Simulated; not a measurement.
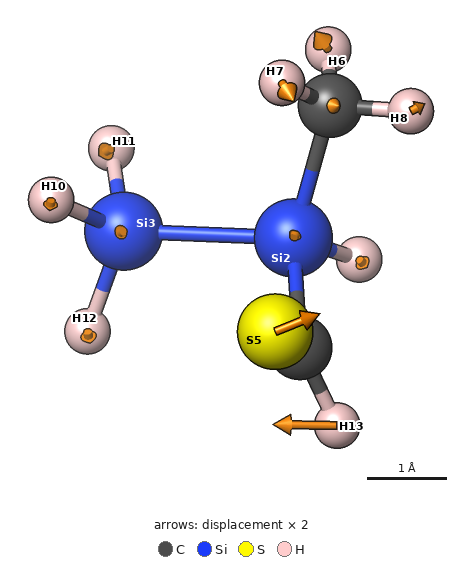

This is a relaxation of C₂H₈SSi₂ (coarse preliminary run). The starting structure is drawn; orange arrows show the displacements, magnified 2 times. The two geometries are superimposed by the best rigid fit.

The picture is a ball-and-stick view, seen at a tilt.

The start comes from a force field.

These are results of RKS PBE-D4/def2-SVP, not measurements. Set-up: force threshold 0.03 eV/Å; at most 200 steps.

**What happened in the run?**

The energy falls by 0.395 eV in 6 accepted moves (7 points after the start). The largest force component goes from 3.8 to 0.01 eV/Å. The line search rejected the trial step at point 5 of the run, counted from 0. An H atom moves most after the best rigid fit: 0.42 Å. Largest moves by element: H 0.42 Å, S 0.32 Å, C 0.11 Å, Si 0.09 Å. Among the contacts that change: C–H 1.023 → 1.108 Å, Si–Si 2.285 → 2.363 Å, C–H 1.176 → 1.115 Å, H–Si 1.452 → 1.510 Å. Bond angles that change, for instance: C–Si–C 117.4° → 110.7°, C–Si–H 106.8° → 112.6°, C–Si–Si 108.0° → 111.7°.

Run time: the run behind this (13 atoms in its input) needed 11 s on 4 threads of Arm Neoverse V2. Launch command: `dft run in.yaml --threads 4 --pin off --events-out ev --progress --plain --max-ram 10444MiB`. The host was shared with other jobs. The program was a development build.
